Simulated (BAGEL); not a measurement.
**CF2 (SMILES F[C]F), step by step**

Aim: a single-point energy (HF/def2-SVP), then a single-point energy (NEVPT2(2,2)/def2-SVP), then a single-point energy (CASPT2(2,2)/def2-SVP) of CF2. 

The results are computed with BAGEL 1.2.2.

1 further run of the same task is left out (set aside as unsound or not needed).

## 1. The structure to begin with

CF2 has 3 atoms, charge 0, and is taken as a singlet. SMILES: `F[C]F`. One bond was lengthened or shortened from a relaxed shape.

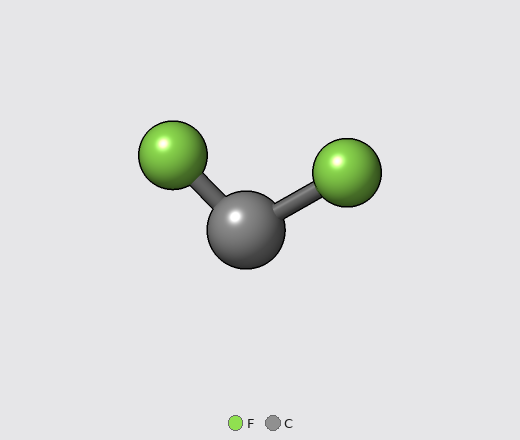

The structure, seen from a chosen angle (fluorine green, carbon grey).

## 2. A single-point energy at HF/def2-SVP (density fitting with svp-jkfit) (run 1)

File hf.json:

```json
{ "bagel" : [

{
  "title" : "molecule",
  "basis" : "svp",
  "df_basis" : "svp-jkfit",
  "angstrom" : "true",
  "geometry" : [
    { "atom" : "F", "xyz" : [    0.154162,    0.921254,    0.186815 ] },
    { "atom" : "C", "xyz" : [    0.220192,   -0.368676,    0.080365 ] },
    { "atom" : "F", "xyz" : [   -0.698640,   -0.652890,   -0.456750 ] }
  ]
},
{
  "title" : "hf"
},
{
  "title" : "print",
  "file" : "orbitals.molden",
  "orbitals" : "true"
}

]}
```

On the command line:

```console
BAGEL_NUM_THREADS=1 BAGEL hf.json > hf.out
```

What it wrote:

```text
* using 1 threads per process

  ===============================================================
  ===============================================================

  *** Geometry ***

  { "atom" : "F", "xyz" : [      0.291324,      1.740918,      0.353029 ] },
  { "atom" : "C", "xyz" : [      0.416103,     -0.696697,      0.151868 ] },
  { "atom" : "F", "xyz" : [     -1.320238,     -1.233783,     -0.863132 ] },

  Number of auxiliary basis functions:      229

  Since a DF basis is specified, we compute 2- and 3-index integrals:
    o Being stored without compression. Storage requirement is 0.003 GB

  Number of basis functions:       42
  Number of electrons      :       24

    * METHOD: MOLECULE                             0.03

  *** RHF ***

  === Nuclear Repulsion ===
    70.5195640300

      * DIIS with orbital gradients will be used.

  === RHF iteration (svp) ===
      0       -236.31427824          0.02771149           0.00
      1       -236.39206606          0.01747250           0.00
      2       -236.42687900          0.00157148           0.00
      3       -236.42776320          0.00063083           0.00
      4       -236.42784982          0.00020317           0.00
      5       -236.42786585          0.00004888           0.00
      6       -236.42786677          0.00001165           0.00
      7       -236.42786682          0.00000325           0.00
      8       -236.42786682          0.00000079           0.00
      9       -236.42786682          0.00000022           0.00
     10       -236.42786682          0.00000009           0.00
     11       -236.42786682          0.00000003           0.00
     12       -236.42786682          0.00000001           0.00
     13       -236.42786682          0.00000000           0.00
    * SCF iteration converged.

    * Permanent dipole moment:
           (    0.460074,     0.156100,     0.270469) a.u.

    * METHOD: HF                                   0.05

    * METHOD: PRINT                                0.00

  ===============================================================
```

It took 0.32 s on 1 thread of AMD EPYC 9R45 (Zen 5), shared host; peak memory 0.081 GiB.

## 3. A single-point energy at NEVPT2(2,2)/def2-SVP (density fitting with svp-jkfit) (run 2)

File input.json:

```json
{ "bagel": [

{
  "title": "molecule",
  "basis": "svp",
  "df_basis": "svp-jkfit",
  "angstrom": true,
  "geometry": [
    { "atom": "F", "xyz": [    0.154162,    0.921254,    0.186815 ] },
    { "atom": "C", "xyz": [    0.220192,   -0.368676,    0.080365 ] },
    { "atom": "F", "xyz": [   -0.698640,   -0.652890,   -0.456750 ] }
  ]
},
{ "title": "hf" },
{ "title": "nevpt2", "nstate": 1, "nact": 2, "nclosed": 11, "active": [4, 19], "maxiter": 200, "natocc": true, "ncore": 3 },
{ "title": "print", "file": "orbitals.molden", "orbitals": true }

]}
```

On the command line:

```console
BAGEL_NUM_THREADS=1 BAGEL input.json > input.out
```

What it wrote:

```text
* using 1 threads per process

  ===============================================================
  ===============================================================

  *** Geometry ***

  { "atom" : "F", "xyz" : [      0.291324,      1.740918,      0.353029 ] },
  { "atom" : "C", "xyz" : [      0.416103,     -0.696697,      0.151868 ] },
  { "atom" : "F", "xyz" : [     -1.320238,     -1.233783,     -0.863132 ] },

  Number of auxiliary basis functions:      229

  Since a DF basis is specified, we compute 2- and 3-index integrals:
    o Being stored without compression. Storage requirement is 0.003 GB

  Number of basis functions:       42
  Number of electrons      :       24

    * METHOD: MOLECULE                             0.03

  *** RHF ***

  === Nuclear Repulsion ===
    70.5195640300

      * DIIS with orbital gradients will be used.

  === RHF iteration (svp) ===
      0       -236.31427824          0.02771149           0.00
      1       -236.39206606          0.01747250           0.00
      2       -236.42687900          0.00157148           0.00
      3       -236.42776320          0.00063083           0.00
      4       -236.42784982          0.00020317           0.00
      5       -236.42786585          0.00004888           0.00
      6       -236.42786677          0.00001165           0.00
      7       -236.42786682          0.00000325           0.00
      8       -236.42786682          0.00000079           0.00
      9       -236.42786682          0.00000022           0.00
     10       -236.42786682          0.00000009           0.00
     11       -236.42786682          0.00000003           0.00
     12       -236.42786682          0.00000001           0.00
     13       -236.42786682          0.00000000           0.00
    * SCF iteration converged.

    * Permanent dipole moment:
           (    0.460074,     0.156100,     0.270469) a.u.

    * METHOD: HF                                   0.06

    * freezing 3 orbitals
  ---------------------------
      CASSCF calculation
  ---------------------------

    ==== Active orbitals : =====
         Orbital 4
         Orbital 19
    ============================

    * nstate   :      1
    * nclosed  :     11
    * nact     :      2
    * nvirt    :     29
  === CASSCF iteration (svp) ===

    * Using the second-order algorithm

      0  0      -236.42889692     3.05e-04      0.00

      1  0      -236.43999077     1.16e-03      0.02

      2  0      -236.44189542     2.73e-04      0.02

      3  0      -236.44197661     8.35e-05      0.02

      4  0      -236.44197846     2.64e-05      0.02

      5  0      -236.44197850     7.66e-06      0.02

      6  0      -236.44197850     2.12e-06      0.02

      7  0      -236.44197850     5.79e-07      0.02

      8  0      -236.44197850     1.57e-07      0.02

      9  0      -236.44197850     4.24e-08      0.02

     10  0      -236.44197850     1.15e-08      0.01

     11  0      -236.44197850     3.10e-09      0.01

    * Second-order optimization converged. *

     guess   0:   closed 1.                   open ..

  === FCI iteration ===

      0  0      -236.42780438     1.18e-01      0.00
      1  0      -236.44196941     2.21e-03      0.00
      2  0 *    -236.44197850     5.55e-16      0.00

     * ci vector, state   0, <S^2> = 0.0000
       2.     0.9981946777
       .2    -0.0600615139

  === DF-NEVPT2 calculation ===

    * 3-index integral transformation done
    * assembly done

      NEVPT2 correlation energy:   -0.4477921951      0.02

          (+0)     -0.3520162969
          (+0)'    -0.0465333948
          (+1)     -0.0080193376
          (+1)'    -0.0000000000
          (+2)     -0.0005479449
          (-1)     -0.0352490371
          (-1)'     0.0000000000
          (-2)     -0.0054261838

      NEVPT2 total energy:       -236.8897706979

    * METHOD: NEVPT2                               0.23

    * METHOD: PRINT                                0.00

  ===============================================================
```

It took 0.54 s on 1 thread of AMD EPYC 9R45 (Zen 5), shared host; peak memory 0.14 GiB.

## 4. The energy at CASPT2(2,2)/def2-SVP (density fitting with svp-jkfit) (run 3)

File job.json:

```json
{ "bagel" : [

{
  "title" : "molecule",
  "basis" : "svp",
  "df_basis" : "svp-jkfit",
  "angstrom" : "true",
  "geometry" : [
    { "atom" : "F", "xyz" : [       0.154162,       0.921254,       0.186815 ] },
    { "atom" : "C", "xyz" : [       0.220192,      -0.368676,       0.080365 ] },
    { "atom" : "F", "xyz" : [      -0.698640,      -0.652890,      -0.456750 ] }
  ]
},

{ "title" : "hf" },

{ "title" : "casscf", "nstate" : 1, "nact" : 2, "nclosed" : 11, "active" : [4, 19], "maxiter" : 200, "natocc" : "true" },

{ "title" : "print", "file" : "orbitals.molden", "orbitals" : "true" },

{ "title" : "smith", "method" : "caspt2", "ms" : "true", "xms" : "true", "sssr" : "true", "shift" : 0.2, "shift_imag" : "true", "ncore" : 3 }

]}
```

On the command line:

```console
BAGEL_NUM_THREADS=1 BAGEL job.json > job.out
```

What it wrote:

```text
* using 1 threads per process

  ===============================================================
  ===============================================================

  *** Geometry ***

  { "atom" : "F", "xyz" : [      0.291324,      1.740918,      0.353029 ] },
  { "atom" : "C", "xyz" : [      0.416103,     -0.696697,      0.151868 ] },
  { "atom" : "F", "xyz" : [     -1.320238,     -1.233783,     -0.863132 ] },

  Number of auxiliary basis functions:      229

  Since a DF basis is specified, we compute 2- and 3-index integrals:
    o Being stored without compression. Storage requirement is 0.003 GB

  Number of basis functions:       42
  Number of electrons      :       24

    * METHOD: MOLECULE                             0.03

  *** RHF ***

  === Nuclear Repulsion ===
    70.5195640300

      * DIIS with orbital gradients will be used.

  === RHF iteration (svp) ===
      0       -236.31427824          0.02771149           0.00
      1       -236.39206606          0.01747250           0.00
      2       -236.42687900          0.00157148           0.00
      3       -236.42776320          0.00063083           0.00
      4       -236.42784982          0.00020317           0.00
      5       -236.42786585          0.00004888           0.00
      6       -236.42786677          0.00001165           0.00
      7       -236.42786682          0.00000325           0.00
      8       -236.42786682          0.00000079           0.00
      9       -236.42786682          0.00000022           0.00
     10       -236.42786682          0.00000009           0.00
     11       -236.42786682          0.00000003           0.00
     12       -236.42786682          0.00000001           0.00
     13       -236.42786682          0.00000000           0.00
    * SCF iteration converged.

    * Permanent dipole moment:
           (    0.460074,     0.156100,     0.270469) a.u.

    * METHOD: HF                                   0.05

  ---------------------------
      CASSCF calculation
  ---------------------------

    ==== Active orbitals : =====
         Orbital 4
         Orbital 19
    ============================

    * nstate   :      1
    * nclosed  :     11
    * nact     :      2
    * nvirt    :     29
  === CASSCF iteration (svp) ===

    * Using the second-order algorithm

      0  0      -236.42889692     3.05e-04      0.00

      1  0      -236.43999077     1.16e-03      0.01

      2  0      -236.44189542     2.73e-04      0.02

      3  0      -236.44197661     8.35e-05      0.02

      4  0      -236.44197846     2.64e-05      0.02

      5  0      -236.44197850     7.66e-06      0.02

      6  0      -236.44197850     2.12e-06      0.02

      7  0      -236.44197850     5.79e-07      0.02

      8  0      -236.44197850     1.57e-07      0.02

      9  0      -236.44197850     4.24e-08      0.02

     10  0      -236.44197850     1.15e-08      0.01

     11  0      -236.44197850     3.10e-09      0.01

    * Second-order optimization converged. *

     guess   0:   closed 1.                   open ..

  === FCI iteration ===

      0  0      -236.42780438     1.18e-01      0.00
      1  0      -236.44196941     2.21e-03      0.00
      2  0 *    -236.44197850     5.55e-16      0.00

     * ci vector, state   0, <S^2> = 0.0000
       2.     0.9981946777
       .2    -0.0600615139

    * METHOD: CASSCF                               0.19

    * METHOD: PRINT                                0.00

  === SMITH program ===

    * freezing 3 orbitals

    * Approximate memory requirement for SMITH calulation per MPI process:
      o Storage requirement for T-amplitude, lambda, and residual is 0.00 GB
      o Storage requirement for MO integrals is 0.00 GB
    * Calculating and saving rdm4f

    * Zeroth order energy : state  0       -2.5074445106

    * CASPT2 iteration is performed using orthogonal basis

      -------------------------------------------  CASPT2 iteration  ---------------------------------------------------
       #      aibj      arbs      arbi      airj      risj      airs      arst      rist         Etot      error   time
      ------------------------------------------------------------------------------------------------------------------

       0  -0.35350  -0.00622  -0.03616  -0.00928  -0.00075  -0.04124  -0.00000   0.00000   -0.4471519  0.0062137   0.01
       1  -0.35439  -0.00634  -0.03655  -0.00964  -0.00084  -0.04282  -0.00000  -0.00000   -0.4505770  0.0012187   0.01
       2  -0.35451  -0.00635  -0.03652  -0.00968  -0.00084  -0.04289  -0.00000  -0.00000   -0.4507987  0.0002877   0.01
       3  -0.35452  -0.00635  -0.03652  -0.00965  -0.00085  -0.04292   0.00000  -0.00000   -0.4508068  0.0000657   0.01
       4  -0.35452  -0.00635  -0.03652  -0.00965  -0.00084  -0.04292   0.00000  -0.00000   -0.4508073  0.0000178   0.01
       5  -0.35452  -0.00635  -0.03652  -0.00965  -0.00084  -0.04292   0.00000   0.00000   -0.4508073  0.0000040   0.01
       6  -0.35452  -0.00635  -0.03652  -0.00965  -0.00084  -0.04292   0.00000  -0.00000   -0.4508073  0.0000010   0.01

      ------------------------------------------------------------------------------------------------------------------

    * CASPT2 energy : state  0     -236.8938813169
        w/o shift correction       -236.8927858393
        reference weight              0.9077814153

    * METHOD: SMITH                                0.07

  ===============================================================
```

It took 0.56 s on 1 thread of AMD EPYC 9R45 (Zen 5), shared host; peak memory 0.14 GiB.

## 5. What came out

| quantity | value |
| --- | --- |
| run 1, HF/def2-SVP: total energy | -236.42787 Eh |
| run 1, HF/def2-SVP: dipole moment | 1.41 D |
| run 1, HF/def2-SVP: HOMO energy | -11.98 eV |
| run 1, HF/def2-SVP: LUMO energy | 3.86 eV |
| run 1, HF/def2-SVP: HOMO–LUMO gap | 15.84 eV |
| run 2, NEVPT2(2,2)/def2-SVP: total energy | -236.88977 Eh |
| run 3, CASPT2(2,2)/def2-SVP: total energy | -236.89388 Eh |
